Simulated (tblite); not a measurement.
# Geometry relaxation of CH9NSi5 (part 1 of 2)

System: CH9NSi5, SMILES N#C[SiH]1[SiH2][SiH2][SiH2][SiH2]1.
Method: GFN2-xTB geometry optimisation, gas phase (tblite 0.8.0).

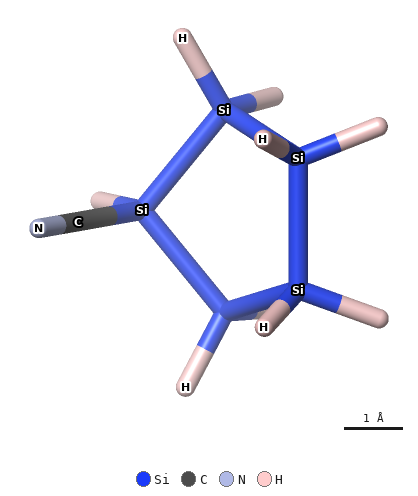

**Figure 1.** The input geometry (stick view, seen at a tilt). Bond lengths as drawn: C–N 1.18 Å, C–Si 1.87 Å, H–Si 1.46 to 1.51 Å and Si–Si 2.30 to 2.32 Å.

### Input file
```
{"job": {"kind": "relax", "xc": "GFN2-xTB", "basis": "xTB"}, "charge": 0, "multiplicity": 1}
Si    -0.023353    -1.698004    -0.981542
Si    -1.285787    -1.232421     0.910233
Si    -1.242868     1.066933     1.140169
Si     0.036191     1.839739    -0.616896
Si     1.450213     0.081861    -1.040887
C      2.584847    -0.073724     0.433031
N      3.267613    -0.184719     1.388456
H     -0.897801    -1.648768    -2.168365
H      0.681360    -3.030122    -0.884414
H     -2.694634    -1.723316     0.720057
H     -0.680635    -1.858324     2.111431
H     -0.628976     1.437530     2.413628
H     -2.639761     1.636865     1.066847
H     -0.840586     2.064585    -1.819752
H      0.755373     3.097679    -0.305576
H      2.166902     0.195227    -2.323148
```

The first line tells a small driver script what to run in tblite; the rest is the geometry in Å.

Hardware: 1 CPU thread, shared host.

Run as:
```bash
OMP_NUM_THREADS=1 python <driver script> task.json out
```

### Output
```
step      E/eV     max force
  0    -494.25817    3.571
  1    -494.04276   11.129
  2    -494.39246    0.717
  3    -494.41578    0.434
  4    -494.45459    0.488
  5    -494.48015    0.546
  6    -494.53059    0.399
  7    -494.54684    0.323
  8    -494.56145    0.299
  9    -494.57125    0.250
 10    -494.57783    0.198
 11    -494.58127    0.146
 12    -494.58305    0.101
 13    -494.58452    0.098
 14    -494.58588    0.089
 15    -494.58679    0.069
 16    -494.58747    0.065
 17    -494.58819    0.077
 18    -494.58894    0.074
 19    -494.58963    0.063
 20    -494.59019    0.056
 21    -494.59064    0.051
 22    -494.59109    0.057
 23    -494.59155    0.053
 24    -494.59203    0.083
 25    -494.59261    0.094
 26    -494.59329    0.075
 27    -494.59388    0.076
 28    -494.59429    0.064
 29    -494.59463    0.057
 30    -494.59511    0.080
 31    -494.59601    0.125
 32    -494.59753    0.143
 33    -494.59927    0.106
 34    -494.60039    0.080
 35    -494.60105    0.077
 36    -494.60180    0.092
 37    -494.60301    0.120
 38    -494.60484    0.121
 39    -494.60665    0.101
 40    -494.60775    0.073
 41    -494.60837    0.062
 42    -494.60889    0.067
 43    -494.60952    0.068
 44    -494.61019    0.072
 45    -494.61080    0.076
 46    -494.61142    0.081
 47    -494.61205    0.067
 48    -494.61259    0.047
 49    -494.61289    0.036
 50    -494.61304    0.032
 51    -494.61323    0.031
 52    -494.61351    0.043
 53    -494.61386    0.044
 54    -494.61423    0.050
 55    -494.61457    0.061
 56    -494.61497    0.063
 57    -494.61543    0.051
 58    -494.61581    0.044
 59    -494.61610    0.041
 60    -494.61647    0.050
 61    -494.61706    0.086
 62    -494.61809    0.125
 63    -494.61960    0.136
 64    -494.62114    0.120
 65    -494.62236    0.106
 66    -494.62302    0.080
 67    -494.62312    0.235
 68    -494.62345    0.212
 69    -494.62379    0.080
 70    -494.62421    0.047
 71    -494.62479    0.120
 72    -494.62541    0.100
 73    -494.62750    0.131
 74    -494.62790    0.059
 75    -494.62806    0.175
 76    -494.62836    0.057
 77    -494.62859    0.044
 78    -494.62895    0.062
 79    -494.62909    0.022
 80    -494.62919    0.019
 81    -494.62926    0.024
 82    -494.62931    0.023
 83    -494.62935    0.018
 84    -494.62938    0.013
 85    -494.62940    0.024
 86    -494.62943    0.034
 87    -494.62947    0.038
 88    -494.62952    0.031
 89    -494.62956    0.014
 90    -494.62958    0.009
 91    -494.62958    0.013
 92    -494.62959    0.013
 93    -494.62959    0.010
 94    -494.62960    0.006
```

### Trajectory as extended XYZ (Å, eV, eV/Å), 30 of the 33 frames kept, from step=0 to step=94
```
16
Properties=species:S:1:pos:R:3:forces:R:3 step=0 energy=-494.25817
Si   -0.0234   -1.6980   -0.9815    0.2370  -0.9490   0.2870
Si   -1.2858   -1.2324    0.9102   -0.5100  -0.4180   0.1740
Si   -1.2429    1.0669    1.1402   -0.8180   0.2930   0.0620
Si    0.0362    1.8397   -0.6169   -0.1900   0.8800  -0.1210
Si    1.4502    0.0819   -1.0409    0.1630  -0.0910  -0.5190
C     2.5848   -0.0737    0.4330    2.1000  -0.3330   2.5150
N     3.2676   -0.1847    1.3885   -2.0980   0.3470  -2.8690
H    -0.8978   -1.6488   -2.1684    0.2140  -0.1380   0.0250
H     0.6814   -3.0301   -0.8844   -0.3960   0.5370  -0.2580
H    -2.6946   -1.7233    0.7201    0.5420   0.0670   0.2440
H    -0.6806   -1.8583    2.1114   -0.2810   0.0010  -0.2620
H    -0.6290    1.4375    2.4136   -0.1200   0.1270   0.0710
H    -2.6398    1.6369    1.0668    0.6160  -0.1590   0.1970
H    -0.8406    2.0646   -1.8198    0.4330   0.0130   0.4000
H     0.7554    3.0977   -0.3056   -0.2060  -0.1530  -0.2230
H     2.1669    0.1952   -2.3231    0.3140  -0.0240   0.2770
16
Properties=species:S:1:pos:R:3:forces:R:3 step=3 energy=-494.41578
Si   -0.0177   -1.7233   -0.9716   -0.0220  -0.1530   0.2090
Si   -1.2993   -1.2428    0.9142   -0.0760  -0.0180   0.0000
Si   -1.2644    1.0740    1.1415   -0.1100  -0.0080   0.0030
Si    0.0305    1.8624   -0.6183   -0.0680   0.1320   0.1230
Si    1.4539    0.0790   -1.0513   -0.1230  -0.0240  -0.0980
C     2.5956   -0.0752    0.4327    0.1630  -0.0160  -0.1400
N     3.2533   -0.1822    1.3709   -0.2690   0.0490  -0.3380
H    -0.8893   -1.6543   -2.1664    0.2410  -0.1580   0.0920
H     0.6699   -3.0168   -0.8934   -0.1190  -0.0100  -0.2020
H    -2.6794   -1.7227    0.7286    0.1230  -0.0870   0.1870
H    -0.6904   -1.8592    2.1037   -0.2150  -0.0690  -0.0970
H    -0.6343    1.4418    2.4150   -0.1740   0.0910  -0.0180
H    -2.6231    1.6334    1.0741    0.0940   0.0460   0.1770
H    -0.8269    2.0662   -1.8080    0.2250   0.0960   0.1270
H     0.7498    3.0961   -0.3129   -0.0490   0.1460  -0.1420
H     2.1800    0.1945   -2.3154    0.3800  -0.0170   0.1170
16
Properties=species:S:1:pos:R:3:forces:R:3 step=6 energy=-494.53059
Si   -0.0226   -1.7512   -0.9226    0.1610   0.2010  -0.1740
Si   -1.3139   -1.2418    0.9153    0.0410   0.1470   0.0520
Si   -1.2837    1.0697    1.1438    0.1600   0.0010   0.0520
Si    0.0230    1.8921   -0.5824    0.2990  -0.1970   0.0570
Si    1.4260    0.0755   -1.0830    0.0270   0.1190  -0.1600
C     2.6070   -0.0747    0.3557   -0.2150   0.0280  -0.2550
N     3.2135   -0.1739    1.3237    0.1550  -0.0140   0.1210
H    -0.8297   -1.6962   -2.1455   -0.0430  -0.0810  -0.0890
H     0.6456   -3.0333   -0.9451    0.1090  -0.3290  -0.0180
H    -2.6615   -1.7506    0.7760   -0.3560  -0.1770   0.0310
H    -0.7435   -1.8809    2.0862    0.0290  -0.1570   0.2520
H    -0.6792    1.4658    2.4132   -0.0420   0.0410   0.1140
H    -2.6118    1.6505    1.1205   -0.3050   0.1400   0.0710
H    -0.7754    2.0940   -1.7842   -0.1210   0.1280  -0.1990
H     0.7380    3.1369   -0.3489    0.0340   0.1790   0.0050
H     2.2764    0.1892   -2.2795    0.0690  -0.0300   0.1410
16
Properties=species:S:1:pos:R:3:forces:R:3 step=9 energy=-494.57125
Si   -0.0062   -1.7514   -0.9215    0.1010  -0.1620  -0.0990
Si   -1.3214   -1.2366    0.9236   -0.1090  -0.2010   0.0690
Si   -1.2845    1.0747    1.1506   -0.1500   0.1710   0.0290
Si    0.0458    1.8924   -0.5712    0.0000   0.1510  -0.1990
Si    1.4203    0.0847   -1.1100    0.0920   0.0030  -0.0200
C     2.6019   -0.0737    0.3216   -0.0160   0.0000   0.1840
N     3.2015   -0.1702    1.2974    0.0020   0.0060  -0.1580
H    -0.8118   -1.7207   -2.1475   -0.0720  -0.0400  -0.0840
H     0.6441   -3.0657   -0.9660   -0.0140   0.0400   0.0430
H    -2.6827   -1.7759    0.7981    0.0180   0.0050   0.0170
H    -0.7629   -1.9032    2.1017   -0.0250  -0.0170   0.0600
H    -0.7004    1.4797    2.4262    0.0020   0.0270   0.1280
H    -2.6306    1.6680    1.1455    0.0430  -0.0140   0.0160
H    -0.7634    2.1166   -1.7879    0.0330   0.0370   0.0790
H     0.7356    3.1676   -0.3622   -0.0060  -0.0110   0.0260
H     2.3227    0.1846   -2.2552    0.1000   0.0050  -0.0910
16
Properties=species:S:1:pos:R:3:forces:R:3 step=12 energy=-494.58305
Si    0.0049   -1.7608   -0.9309   -0.1000   0.0060   0.0160
Si   -1.3293   -1.2488    0.9305    0.0610   0.0070  -0.0450
Si   -1.2917    1.0881    1.1550    0.0590  -0.0440  -0.0110
Si    0.0538    1.9019   -0.5818   -0.0610   0.0040   0.0390
Si    1.4259    0.0880   -1.1217   -0.0020  -0.0270  -0.0330
C     2.5918   -0.0720    0.3198   -0.0600   0.0160   0.0200
N     3.2059   -0.1696    1.2842    0.0940  -0.0120   0.0330
H    -0.8131   -1.7330   -2.1559   -0.0100  -0.0400  -0.0070
H     0.6451   -3.0766   -0.9677    0.0250   0.0000   0.0320
H    -2.6918   -1.7853    0.8064    0.0240   0.0010   0.0090
H    -0.7713   -1.9127    2.1145   -0.0450   0.0090   0.0050
H    -0.7080    1.4863    2.4415   -0.0430  -0.0010  -0.0010
H    -2.6374    1.6746    1.1548    0.0020   0.0150   0.0040
H    -0.7596    2.1291   -1.7860   -0.0280   0.0540  -0.0270
H     0.7357    3.1783   -0.3631    0.0200   0.0050   0.0230
H     2.3471    0.1836   -2.2562    0.0630   0.0060  -0.0590
16
Properties=species:S:1:pos:R:3:forces:R:3 step=18 energy=-494.58894
Si   -0.0040   -1.7631   -0.9375    0.0270  -0.0060  -0.0140
Si   -1.3227   -1.2481    0.9275   -0.0190  -0.0500   0.0060
Si   -1.2868    1.0818    1.1557   -0.0110   0.0480  -0.0200
Si    0.0498    1.9039   -0.5836   -0.0190   0.0270  -0.0610
Si    1.4284    0.0860   -1.1349   -0.0280   0.0040   0.0410
C     2.5762   -0.0685    0.3294    0.0310  -0.0090  -0.0070
N     3.2255   -0.1704    1.2712   -0.0350   0.0110  -0.0620
H    -0.8206   -1.7552   -2.1637   -0.0060  -0.0330   0.0060
H     0.6505   -3.0754   -0.9556   -0.0040   0.0340   0.0250
H    -2.6855   -1.7870    0.8114    0.0150   0.0170  -0.0150
H    -0.7883   -1.9135    2.1214    0.0010   0.0100  -0.0050
H    -0.7252    1.4875    2.4477    0.0070  -0.0060   0.0200
H    -2.6309    1.6769    1.1587    0.0140  -0.0160  -0.0190
H    -0.7663    2.1549   -1.7893    0.0300   0.0170   0.0660
H     0.7395    3.1781   -0.3549   -0.0050  -0.0430   0.0180
H     2.3686    0.1831   -2.2602    0.0050  -0.0040   0.0210
16
Properties=species:S:1:pos:R:3:forces:R:3 step=21 energy=-494.59064
Si   -0.0030   -1.7613   -0.9425   -0.0370  -0.0060   0.0240
Si   -1.3213   -1.2486    0.9270    0.0190  -0.0130  -0.0250
Si   -1.2844    1.0818    1.1536    0.0270   0.0190  -0.0070
Si    0.0489    1.9035   -0.5896   -0.0150   0.0090   0.0430
Si    1.4246    0.0871   -1.1358   -0.0200   0.0030  -0.0160
C     2.5717   -0.0681    0.3262    0.0110  -0.0030  -0.0420
N     3.2313   -0.1694    1.2600    0.0110   0.0010   0.0170
H    -0.8250   -1.7709   -2.1656    0.0090  -0.0210   0.0130
H     0.6529   -3.0699   -0.9457    0.0230  -0.0080   0.0160
H    -2.6816   -1.7852    0.8104   -0.0370   0.0000  -0.0250
H    -0.7950   -1.9121    2.1235    0.0230  -0.0030   0.0120
H    -0.7324    1.4861    2.4506    0.0190  -0.0050   0.0050
H    -2.6257    1.6749    1.1565   -0.0430   0.0070  -0.0270
H    -0.7678    2.1706   -1.7842   -0.0150   0.0190  -0.0130
H     0.7407    3.1708   -0.3480    0.0250   0.0020   0.0220
H     2.3742    0.1816   -2.2531    0.0010  -0.0010   0.0020
16
Properties=species:S:1:pos:R:3:forces:R:3 step=24 energy=-494.59203
Si   -0.0067   -1.7620   -0.9430    0.0100  -0.0280   0.0120
Si   -1.3189   -1.2517    0.9240   -0.0390   0.0420   0.0380
Si   -1.2807    1.0852    1.1514   -0.0570  -0.0430   0.0430
Si    0.0454    1.9058   -0.5893    0.0160   0.0130   0.0180
Si    1.4180    0.0884   -1.1382    0.0100  -0.0040  -0.0220
C     2.5722   -0.0687    0.3189    0.0050   0.0000  -0.0060
N     3.2353   -0.1679    1.2507   -0.0020   0.0010  -0.0080
H    -0.8275   -1.7872   -2.1650    0.0010  -0.0150  -0.0040
H     0.6585   -3.0657   -0.9344    0.0240  -0.0130   0.0100
H    -2.6833   -1.7827    0.8048   -0.0030   0.0080  -0.0160
H    -0.7963   -1.9108    2.1262    0.0110   0.0020  -0.0160
H    -0.7343    1.4838    2.4536    0.0120  -0.0020  -0.0170
H    -2.6272    1.6734    1.1494    0.0040  -0.0080  -0.0190
H    -0.7707    2.1862   -1.7807   -0.0130   0.0160  -0.0170
H     0.7463    3.1645   -0.3380    0.0370   0.0290   0.0200
H     2.3779    0.1804   -2.2472   -0.0160   0.0020  -0.0150
16
Properties=species:S:1:pos:R:3:forces:R:3 step=27 energy=-494.59388
Si   -0.0105   -1.7674   -0.9404    0.0350  -0.0040   0.0040
Si   -1.3223   -1.2495    0.9257   -0.0350   0.0000   0.0200
Si   -1.2843    1.0833    1.1548   -0.0290  -0.0110  -0.0100
Si    0.0429    1.9119   -0.5851    0.0040   0.0200  -0.0350
Si    1.4096    0.0892   -1.1449    0.0050  -0.0090   0.0250
C     2.5740   -0.0695    0.3058   -0.0110   0.0060   0.0310
N     3.2398   -0.1657    1.2363   -0.0170   0.0000  -0.0400
H    -0.8295   -1.8130   -2.1637    0.0110  -0.0130   0.0090
H     0.6710   -3.0632   -0.9173    0.0110  -0.0060   0.0090
H    -2.6876   -1.7783    0.7943    0.0160   0.0090   0.0060
H    -0.7958   -1.9090    2.1270   -0.0130   0.0040  -0.0270
H    -0.7345    1.4807    2.4552   -0.0060   0.0070  -0.0060
H    -2.6308    1.6706    1.1363    0.0030  -0.0040   0.0070
H    -0.7756    2.2105   -1.7774    0.0460  -0.0010   0.0610
H     0.7606    3.1612   -0.3208    0.0050  -0.0050   0.0060
H     2.3810    0.1791   -2.2425   -0.0230   0.0070  -0.0590
16
Properties=species:S:1:pos:R:3:forces:R:3 step=30 energy=-494.59511
Si   -0.0088   -1.7709   -0.9380   -0.0010   0.0080   0.0170
Si   -1.3274   -1.2477    0.9278    0.0370  -0.0090  -0.0540
Si   -1.2890    1.0810    1.1550    0.0390   0.0360  -0.0340
Si    0.0432    1.9165   -0.5846    0.0360  -0.0370   0.0610
Si    1.4061    0.0889   -1.1472   -0.0030   0.0130  -0.0330
C     2.5711   -0.0686    0.3010   -0.0260   0.0090  -0.0140
N     3.2430   -0.1650    1.2263    0.0240  -0.0060   0.0270
H    -0.8290   -1.8291   -2.1615    0.0270  -0.0100   0.0260
H     0.6802   -3.0628   -0.9060    0.0060  -0.0020   0.0090
H    -2.6891   -1.7750    0.7891   -0.0310  -0.0140   0.0110
H    -0.7971   -1.9078    2.1244   -0.0120  -0.0130   0.0080
H    -0.7358    1.4798    2.4545   -0.0220   0.0050  -0.0160
H    -2.6332    1.6688    1.1299   -0.0240   0.0090   0.0160
H    -0.7735    2.2248   -1.7692    0.0070   0.0180  -0.0060
H     0.7698    3.1588   -0.3098   -0.0030  -0.0100   0.0030
H     2.3777    0.1794   -2.2485   -0.0540   0.0030  -0.0210
16
Properties=species:S:1:pos:R:3:forces:R:3 step=33 energy=-494.59927
Si    0.0003   -1.7839   -0.9233   -0.0160  -0.0330  -0.0140
Si   -1.3394   -1.2446    0.9208    0.0520  -0.0080  -0.0650
Si   -1.2988    1.0833    1.1446    0.0040   0.0320   0.0150
Si    0.0545    1.9264   -0.5680    0.0450  -0.0400   0.0700
Si    1.3882    0.0911   -1.1647    0.0020   0.0090  -0.0730
C     2.5564   -0.0631    0.2792    0.0570  -0.0030  -0.0350
N     3.2570   -0.1626    1.1826    0.0030  -0.0020   0.0520
H    -0.8171   -1.9034   -2.1434    0.0340   0.0070   0.0110
H     0.7194   -3.0602   -0.8554   -0.0070   0.0280   0.0150
H    -2.7025   -1.7650    0.7720   -0.0250  -0.0230   0.0160
H    -0.8093   -1.9067    2.1148   -0.0270  -0.0190   0.0420
H    -0.7507    1.4781    2.4476   -0.0420   0.0060  -0.0070
H    -2.6482    1.6636    1.1090    0.0190   0.0070   0.0220
H    -0.7586    2.2922   -1.7314   -0.0370   0.0260  -0.0960
H     0.8069    3.1443   -0.2628    0.0170   0.0100   0.0200
H     2.3498    0.1815   -2.2785   -0.0790   0.0020   0.0280
16
Properties=species:S:1:pos:R:3:forces:R:3 step=36 energy=-494.60180
Si    0.0053   -1.7936   -0.9153    0.0150   0.0120  -0.0190
Si   -1.3428   -1.2443    0.9118   -0.0190  -0.0150   0.0350
Si   -1.3045    1.0868    1.1396   -0.0070  -0.0370   0.0090
Si    0.0638    1.9303   -0.5546   -0.0340   0.0450  -0.0730
Si    1.3768    0.0921   -1.1779   -0.0020  -0.0230   0.0630
C     2.5570   -0.0608    0.2608    0.0560  -0.0090  -0.0390
N     3.2610   -0.1610    1.1620   -0.0280   0.0050   0.0080
H    -0.8050   -1.9438   -2.1318   -0.0030   0.0050  -0.0490
H     0.7404   -3.0565   -0.8267    0.0170  -0.0090   0.0220
H    -2.7110   -1.7618    0.7650    0.0340  -0.0040   0.0120
H    -0.8200   -1.9077    2.1119   -0.0430   0.0070   0.0060
H    -0.7637    1.4786    2.4435   -0.0300   0.0140   0.0390
H    -2.6550    1.6619    1.1006    0.0090   0.0170   0.0150
H    -0.7495    2.3305   -1.7163    0.0350  -0.0140  -0.0020
H     0.8293    3.1372   -0.2351    0.0160  -0.0050   0.0230
H     2.3260    0.1832   -2.2941   -0.0160   0.0090  -0.0510
16
Properties=species:S:1:pos:R:3:forces:R:3 step=39 energy=-494.60665
Si    0.0171   -1.8105   -0.9084   -0.0060   0.0350   0.0200
Si   -1.3490   -1.2479    0.8999   -0.0430   0.0180   0.0890
Si   -1.3157    1.0858    1.1341    0.0530  -0.0220  -0.0260
Si    0.0757    1.9448   -0.5440   -0.0650   0.0390  -0.0280
Si    1.3603    0.0892   -1.1906    0.0240   0.0410   0.0680
C     2.5766   -0.0589    0.2200    0.0090  -0.0140   0.0110
N     3.2622   -0.1577    1.1360   -0.0250   0.0110  -0.0600
H    -0.7816   -2.0085   -2.1244    0.0010  -0.0040  -0.0590
H     0.7812   -3.0503   -0.7694    0.0160  -0.0270   0.0070
H    -2.7194   -1.7595    0.7574    0.0210  -0.0040  -0.0210
H    -0.8521   -1.9091    2.1122   -0.0150   0.0120   0.0010
H    -0.7979    1.4839    2.4456   -0.0080  -0.0050   0.0380
H    -2.6630    1.6644    1.0926   -0.0230   0.0150  -0.0130
H    -0.7270    2.3926   -1.7000    0.0830  -0.0280   0.0500
H     0.8731    3.1235   -0.1796   -0.0380  -0.0680  -0.0170
H     2.2675    0.1894   -2.3382    0.0180   0.0010  -0.0620
16
Properties=species:S:1:pos:R:3:forces:R:3 step=42 energy=-494.60889
Si    0.0213   -1.8156   -0.9031   -0.0210  -0.0040   0.0050
Si   -1.3552   -1.2466    0.9010    0.0040   0.0150   0.0050
Si   -1.3171    1.0851    1.1294   -0.0210   0.0260   0.0350
Si    0.0767    1.9518   -0.5390    0.0030  -0.0510   0.0440
Si    1.3539    0.0930   -1.1942   -0.0030   0.0240  -0.0550
C     2.5810   -0.0585    0.2018   -0.0070   0.0010  -0.0100
N     3.2654   -0.1556    1.1179    0.0360  -0.0010   0.0070
H    -0.7707   -2.0419   -2.1237    0.0430   0.0110   0.0070
H     0.8012   -3.0474   -0.7409   -0.0230   0.0300  -0.0040
H    -2.7223   -1.7578    0.7501   -0.0190  -0.0120  -0.0250
H    -0.8668   -1.9085    2.1129    0.0040  -0.0070   0.0460
H    -0.8137    1.4843    2.4482   -0.0040  -0.0140   0.0070
H    -2.6673    1.6649    1.0853    0.0200  -0.0070  -0.0210
H    -0.7106    2.4227   -1.6866    0.0150   0.0050  -0.0410
H     0.8898    3.1093   -0.1545   -0.0140  -0.0170  -0.0030
H     2.2427    0.1919   -2.3612   -0.0120   0.0000   0.0030
```

The GFN2-xTB geometry optimisation behind this (16 atoms in its input) took 3.9 s of wall time on one thread of Arm Neoverse V2. The machine was shared, so the time is rough.
